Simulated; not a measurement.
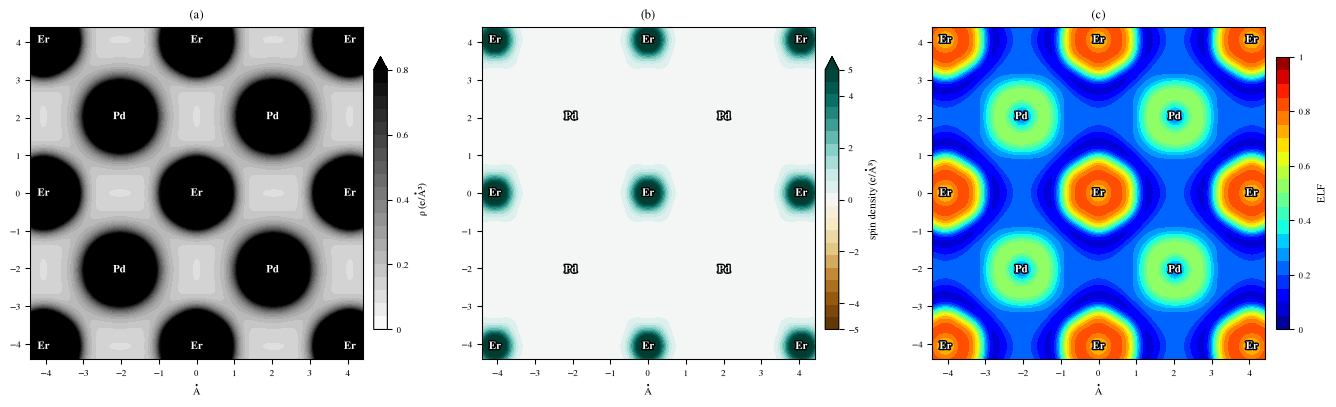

Figure 1: ErPd3. (a) valence electron density; (b) spin density (up minus down); (c) ELF on the (100) plane of the conventional cell.

Space group Pm-3m; started from the AuCu3 prototype; computed pressure about 5 GPa in this cell; the SCF solution may not be the lowest one; Hubbard U of 5 eV on Er f only; spin-polarised.

Method: DFT PBE+U, scalar-relativistic, plane waves, PAW.

What does the map show?

Atoms in the plane: Er and Pd.
Er–Pd (2.87 Å): ρ is about 0.23 e/Å³ halfway; the ELF is about 0.15 at the midpoint (no localised pair shows between them).
Between the atoms the lowest density in this plane is 0.11 e/Å³.
The features right at Er and Pd lie inside the PAW spheres, where the map follows smoothed inner orbitals and isn't to be read closely.
The spin density sits on Er: +3.0 μB in one cell of 4 atoms: parallel moments, as they must be, since the calculation's own cell holds one magnetic site. The cell of the calculation (4 atoms) carries 3.0 μB of net spin moment.

Cost: the PBE+U single point behind this (4 atoms in its input) took 17 s on 4 threads of Arm Neoverse V2, with a peak memory of 0.87 GiB. Command: `dft run input.yaml --threads 4 --pin off --max-ram 9216MiB --backend cpu --events-out ev --progress --plain --runs-dir out`. The host was shared with other jobs. The program was a development build.
